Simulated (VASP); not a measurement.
Run report: Ti₂BN, geometry relaxation (part 1 of 3)

The run: geometry relaxation of Ti₂BN (I4₁/amd, 8 atoms in the cell). Method and program: Kohn-Sham DFT of a periodic cell, PBE, VASP PAW PBE potentials, recommended, no spin polarisation (VASP 6.6.1).

The structure was built on a prototype by a generator; it need not be a known phase.

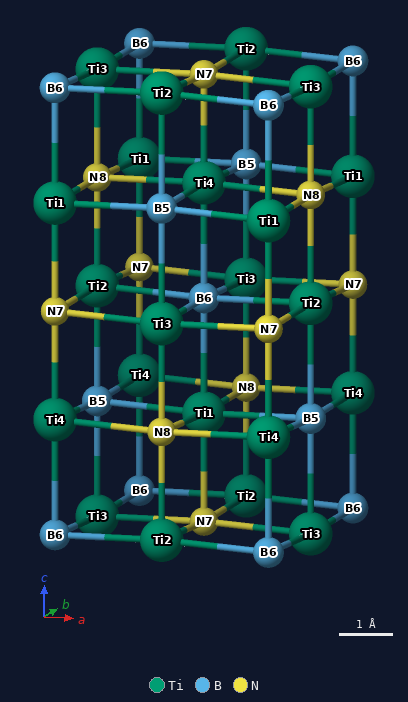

**Figure 1.** The starting structure (ball-and-stick view of the cell 2 times as large as that of the calculation, set on its symmetry axes, seen slightly off an axis; atoms are numbered from 1 in the order of the input). Near neighbours in the crystal (not all of them lie inside the picture): Ti has 3 B at 2.19 to 2.25 Å and 3 N at 2.11 to 2.19 Å; B has 6 Ti at 2.19 to 2.25 Å; N has 6 Ti at 2.11 to 2.19 Å.

### Summary

```json
{"quantity": "outcome", "value": "converged"}
{"quantity": "space group (tolerance 0.01 Å)", "value": "I4₁/amd (141)"}
{"quantity": "electrons treated", "value": "64"}
{"quantity": "free energy", "value": "−70.5439 eV"}
{"quantity": "Fermi energy", "value": "9.209 eV"}
{"quantity": "gap on the k-point mesh", "value": "none (metallic)"}
{"quantity": "pressure", "value": "0.02 GPa"}
{"quantity": "final volume", "value": "83.40 Å³"}
{"quantity": "largest force (length of the vector) at the end", "value": "0.001 eV/Å"}
{"quantity": "final cell", "value": "a = 5.342 Å, b = 5.342 Å, c = 5.342 Å, α = 131.63°, β = 131.63°, γ = 70.81°"}
{"quantity": "hardware", "value": "4 threads of Intel Xeon (Sapphire Rapids), 288 GiB of memory available, shared host"}
{"quantity": "wall time", "value": "6.9 min (CPU time 27 min)"}
{"quantity": "peak memory", "value": "0.43 GiB"}
```

### INCAR
```
SYSTEM = Ti2BN
PREC = Accurate
ENCUT = 520
EDIFF = 1E-6
ISMEAR = 0
SIGMA = 0.1
LREAL = .FALSE.
LASPH = .TRUE.
NELM = 120
ALGO = Normal
ISIF = 3
LWAVE = .FALSE.
LCHARG = .FALSE.
GGA = PE
IBRION = 2
NSW = 90
EDIFFG = -0.01
KPAR = 4
```

### KPOINTS
```
Automatic mesh
0
G
  10 10 10
  0 0 0
```

### POSCAR
```
Ti2BN
1.0
   -2.1900000000      2.1900000000      4.3620000000
    2.1900000000     -2.1900000000      4.3620000000
    2.1900000000      2.1900000000     -4.3620000000
Ti B N
4 2 2
Direct
    0.7422054100      0.7422054100      0.0000000000
    0.0077945900      0.5077945900      0.5000000000
    0.4922054100      0.9922054100      0.5000000000
    0.2577945900      0.2577945900      0.0000000000
    0.7500000000      0.2500000000      0.5000000000
    0.0000000000      0.0000000000      0.0000000000
    0.5000000000      0.5000000000      0.0000000000
    0.2500000000      0.7500000000      0.5000000000
```

Command:
```bash
cat potpaw_PBE.64/Ti_sv/POTCAR potpaw_PBE.64/B/POTCAR potpaw_PBE.64/N/POTCAR > POTCAR
mpirun -np 4 vasp_std > vasp.out
```

### OSZICAR
```
N       E                     dE             d eps       ncg     rms          rms(c)
DAV:   1     0.876737555410E+03    0.87674E+03   -0.32123E+04  7752   0.209E+03
DAV:   2     0.628947482447E+02   -0.81384E+03   -0.79313E+03  7752   0.623E+02
DAV:   3    -0.785286162743E+02   -0.14142E+03   -0.13732E+03 12620   0.210E+02
DAV:   4    -0.901532613112E+02   -0.11625E+02   -0.11568E+02 10850   0.623E+01
DAV:   5    -0.908313615351E+02   -0.67810E+00   -0.67696E+00 12032   0.137E+01    0.343E+01
DAV:   6    -0.717867478578E+02    0.19045E+02   -0.17592E+02 10684   0.856E+01    0.117E+01
DAV:   7    -0.705372917562E+02    0.12495E+01   -0.24094E+01 10408   0.296E+01    0.684E+00
DAV:   8    -0.705141936798E+02    0.23098E-01   -0.71721E-01 10654   0.606E+00    0.364E+00
DAV:   9    -0.705477260625E+02   -0.33532E-01   -0.30984E-01 12186   0.317E+00    0.929E-01
DAV:  10    -0.705457870909E+02    0.19390E-02   -0.16387E-01 10450   0.241E+00    0.428E-01
DAV:  11    -0.705445810438E+02    0.12060E-02   -0.87257E-03 10022   0.651E-01    0.342E-01
DAV:  12    -0.705430501177E+02    0.15309E-02   -0.11153E-02 11322   0.599E-01    0.263E-02
DAV:  13    -0.705430953115E+02   -0.45194E-04   -0.80655E-04 11386   0.170E-01    0.486E-02
DAV:  14    -0.705430731846E+02    0.22127E-04   -0.14541E-04 11826   0.780E-02    0.132E-02
DAV:  15    -0.705430707206E+02    0.24640E-05   -0.10236E-05  8906   0.211E-02    0.309E-03
DAV:  16    -0.705430707731E+02   -0.52469E-07   -0.72851E-07  5688   0.738E-03
   1 F= -.70543071E+02 E0= -.70537973E+02  d E =-.705431E+02
       N       E                     dE             d eps       ncg     rms          rms(c)
DAV:   1    -0.705730253983E+02   -0.29955E-01   -0.84051E-01 11038   0.983E+00    0.160E+00
DAV:   2    -0.705468947873E+02    0.26131E-01   -0.23164E-01 10484   0.383E+00    0.513E-01
DAV:   3    -0.705425262770E+02    0.43685E-02   -0.30040E-02 11354   0.894E-01    0.183E-01
DAV:   4    -0.705423570498E+02    0.16923E-03   -0.62209E-03 11820   0.459E-01    0.101E-01
DAV:   5    -0.705426624493E+02   -0.30540E-03   -0.94999E-04 11390   0.160E-01    0.695E-02
DAV:   6    -0.705430512426E+02   -0.38879E-03   -0.64586E-04 11148   0.922E-02    0.363E-02
DAV:   7    -0.705430793530E+02   -0.28110E-04   -0.20744E-04 11170   0.737E-02    0.131E-02
DAV:   8    -0.705430985236E+02   -0.19171E-04   -0.55853E-05 11824   0.392E-02    0.913E-03
DAV:   9    -0.705431006047E+02   -0.20812E-05   -0.15269E-05  9180   0.207E-02    0.269E-03
DAV:  10    -0.705431006001E+02    0.46448E-08   -0.60907E-07  5448   0.636E-03
   2 F= -.70543101E+02 E0= -.70538081E+02  d E =-.298270E-04
       N       E                     dE             d eps       ncg     rms          rms(c)
DAV:   1    -0.705512316687E+02   -0.81311E-02   -0.20632E-01 11040   0.488E+00    0.797E-01
DAV:   2    -0.705448410853E+02    0.63906E-02   -0.58713E-02 10388   0.191E+00    0.255E-01
DAV:   3    -0.705437269811E+02    0.11141E-02   -0.77494E-03 11302   0.455E-01    0.910E-02
DAV:   4    -0.705436784860E+02    0.48495E-04   -0.15402E-03 11790   0.229E-01    0.495E-02
DAV:   5    -0.705437476035E+02   -0.69118E-04   -0.22640E-04 11398   0.782E-02    0.347E-02
DAV:   6    -0.705438314944E+02   -0.83891E-04   -0.15840E-04 10070   0.457E-02    0.180E-02
DAV:   7    -0.705438370579E+02   -0.55636E-05   -0.53867E-05 11186   0.375E-02    0.607E-03
DAV:   8    -0.705438388691E+02   -0.18111E-05   -0.12465E-05 10400   0.186E-02    0.468E-03
DAV:   9    -0.705438384401E+02    0.42895E-06   -0.33664E-06  7240   0.106E-02
   3 F= -.70543838E+02 E0= -.70538780E+02  d E =-.767667E-03
       N       E                     dE             d eps       ncg     rms          rms(c)
DAV:   1    -0.705438413166E+02   -0.24475E-05   -0.90515E-05 11352   0.101E-01    0.166E-02
DAV:   2    -0.705438381430E+02    0.31736E-05   -0.23569E-05 10814   0.385E-02    0.554E-03
DAV:   3    -0.705438376535E+02    0.48951E-06   -0.29418E-06  6652   0.919E-03
   4 F= -.70543838E+02 E0= -.70538780E+02  d E =-.766880E-03
       N       E                     dE             d eps       ncg     rms          rms(c)
DAV:   1    -0.705437320381E+02    0.10610E-03   -0.94026E-03  9524   0.153E+00    0.534E-02
DAV:   2    -0.705438839825E+02   -0.15194E-03   -0.21195E-03  7986   0.330E-01    0.324E-02
DAV:   3    -0.705438725698E+02    0.11413E-04   -0.10162E-04 10598   0.877E-02    0.166E-02
DAV:   4    -0.705438670188E+02    0.55510E-05   -0.17667E-05 10780   0.383E-02    0.326E-03
DAV:   5    -0.705438670446E+02   -0.25856E-07   -0.47776E-06  8868   0.173E-02
   5 F= -.70543867E+02 E0= -.70538834E+02  d E =-.293911E-04
```

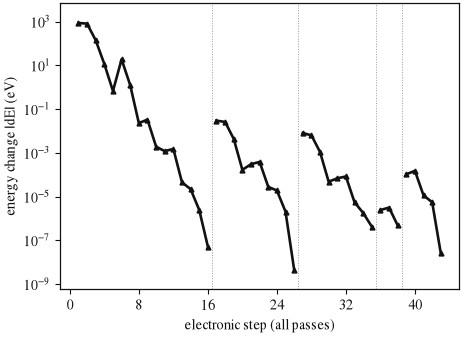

**Figure 2.** Convergence of the self-consistent field: energy change |dE| against the electronic step. Each stretch between dotted lines is the SCF of one geometry step of a relaxation. The 5 ionic steps take 3 to 16 electronic steps each. The density is held fixed in the first few steps, and dE rises again when its update begins.

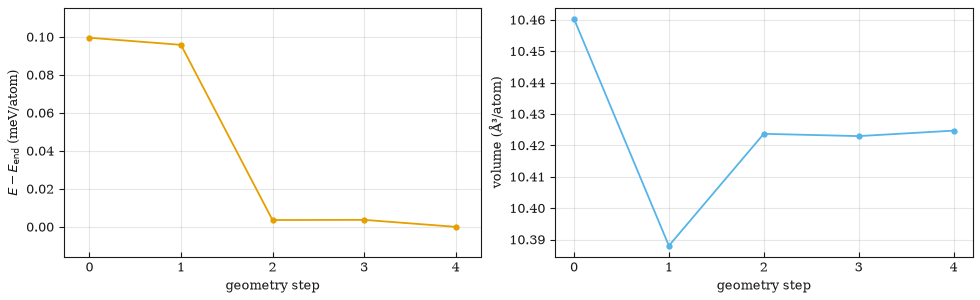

**Figure 3.** Progress of the relaxation, step by step (steps are counted from 0). After 4 geometry steps the energy has fallen by 0.1 meV per atom. Largest force component: 0.025 eV/Å at the start, 0.0013 eV/Å at the end. No atom moves by more than 0.005 Å relative to the cell. The volume changes by −0.3 %, with a = b 4.380 → 4.377 Å (−0.1 %), c 8.724 → 8.708 Å (−0.2 %). Distances before and after: Ti1–B6 2.249 → 2.244 Å. The space group stays I4_1/amd (No. 141). (Atoms are counted from 1 in the order of the input.)

### Parts of OUTCAR
```
SYSTEM = Ti2BN
   PREC = Accurate
   ENCUT = 520
   EDIFF = 1E-6
   ISMEAR = 0
   LREAL = .FALSE.
   LASPH = .TRUE.
   NELM = 120
   ISIF = 3
   GGA = PE
   IBRION = 2
   NSW = 90
   EDIFFG = -0.01

 ion  position               nearest neighbor table
   1  0.742  0.742  0.000-   7 2.11   5 2.19   8 2.19   5 2.19   8 2.19   6 2.25
   2  0.008  0.508  0.500-   8 2.11   7 2.19   6 2.19   6 2.19   7 2.19   5 2.25
   3  0.492  0.992  0.500-   8 2.11   7 2.19   6 2.19   6 2.19   7 2.19   5 2.25
   4  0.258  0.258  0.000-   7 2.11   5 2.19   8 2.19   8 2.19   5 2.19   6 2.25
   5  0.750  0.250  0.500-   4 2.19   1 2.19   4 2.19   1 2.19   2 2.25   3 2.25
   6  0.000  0.000  0.000-   2 2.19   3 2.19   2 2.19   3 2.19   1 2.25   4 2.25
   7  0.500  0.500  0.000-   1 2.11   4 2.11   3 2.19   2 2.19   2 2.19   3 2.19
   8  0.250  0.750  0.500-   2 2.11   3 2.11   4 2.19   1 2.19   4 2.19   1 2.19

  LATTYP: Found a body centered tetragonal cell.
 ALAT       =     4.3800000000
 C/A-ratio  =     1.9917808219

  Lattice vectors:

 A1 = (  -2.1900000000,   2.1900000000,   4.3620000000)
 A2 = (   2.1900000000,  -2.1900000000,   4.3620000000)
 A3 = (   2.1900000000,   2.1900000000,  -4.3620000000)

Analysis of symmetry for initial positions (statically):
=====================================================================
 Subroutine PRICEL returns:
 Original cell was already a primitive cell.

 Routine SETGRP: Setting up the symmetry group for a
 body centered tetragonal supercell.

 Subroutine GETGRP returns: Found 16 space group operations
 (whereof  8 operations were pure point group operations)
 out of a pool of 16 trial point group operations.

The static configuration has the point symmetry D_2d.
 The point group associated with its full space group is D_4h.

Analysis of symmetry for dynamics (positions and initial velocities):
=====================================================================
 Subroutine PRICEL returns:
 Original cell was already a primitive cell.

 Routine SETGRP: Setting up the symmetry group for a
 body centered tetragonal supercell.

 Subroutine GETGRP returns: Found 16 space group operations
 (whereof  8 operations were pure point group operations)
 out of a pool of 16 trial point group operations.

The dynamic configuration has the point symmetry D_2d.
 The point group associated with its full space group is D_4h.

 Subroutine INISYM returns: Found 16 space group operations
 (whereof  8 operations are pure point group operations),
 and found     1 'primitive' translations

----------------------------------------------------------------------------------------

                                     Primitive cell

  volume of cell :      83.6824

  direct lattice vectors                    reciprocal lattice vectors
    -2.190000000  2.190000000  4.362000000     0.000000000  0.228310502  0.114626318
     2.190000000 -2.190000000  4.362000000     0.228310502  0.000000000  0.114626318
     2.190000000  2.190000000 -4.362000000     0.228310502  0.228310502  0.000000000

  length of vectors
     5.349695692  5.349695692  5.349695692     0.255469917  0.255469917  0.322879809

  position of ions in fractional coordinates (direct lattice)
     0.742205410  0.742205410  0.000000000
     0.007794590  0.507794590  0.500000000
     0.492205410  0.992205410  0.500000000
     0.257794590  0.257794590  0.000000000
     0.750000000  0.250000000  0.500000000
     0.000000000  0.000000000  0.000000000
     0.500000000  0.500000000  0.000000000
     0.250000000  0.750000000  0.500000000

  ion indices of the primitive-cell ions
   primitive index   ion index
                 1           1
                 2           2
                 3           3
                 4           4
                 5           5
                 6           6
                 7           7
                 8           8

----------------------------------------------------------------------------------------

 KPOINTS: Automatic mesh

Automatic generation of k-mesh.
 Grid dimensions read from file:
 generate k-points for:   10   10   10

 Generating k-lattice:

  Cartesian coordinates                     Fractional coordinates (reciprocal lattice)
     0.000000000  0.022831050  0.011462632     0.100000000  0.000000000  0.000000000
     0.022831050  0.000000000  0.011462632     0.000000000  0.100000000  0.000000000
     0.022831050  0.022831050  0.000000000     0.000000000  0.000000000  0.100000000

  Length of vectors
     0.025546992  0.025546992  0.032287981

  Shift w.r.t. Gamma in fractional coordinates (k-lattice)
     0.000000000  0.000000000  0.000000000

 Subroutine IBZKPT returns following result:
 ===========================================

 Found    102 irreducible k-points:

 Following reciprocal coordinates:
            Coordinates               Weight
  0.000000  0.000000  0.000000      1.000000
  0.100000  0.000000  0.000000      8.000000
  0.200000  0.000000  0.000000      8.000000
  0.300000  0.000000 -0.000000      8.000000
  0.400000  0.000000  0.000000      8.000000
  0.500000 -0.000000  0.000000      4.000000
  0.100000  0.100000  0.000000      8.000000
  0.200000  0.100000  0.000000     16.000000
  0.300000  0.100000 -0.000000     16.000000
  0.400000  0.100000  0.000000     16.000000
  0.500000  0.100000  0.000000     16.000000
 -0.400000  0.100000  0.000000     16.000000
 -0.300000  0.100000  0.000000     16.000000
 -0.200000  0.100000  0.000000     16.000000
 -0.100000  0.100000  0.000000      4.000000
  0.200000  0.200000  0.000000      8.000000
  0.300000  0.200000  0.000000     16.000000
  0.400000  0.200000  0.000000     16.000000
  0.500000  0.200000  0.000000     16.000000
 -0.400000  0.200000  0.000000     16.000000
 -0.300000  0.200000  0.000000     16.000000
 -0.200000  0.200000  0.000000      4.000000
  0.300000  0.300000  0.000000      8.000000
  0.400000  0.300000 -0.000000     16.000000
 [... further k-points ...]
```
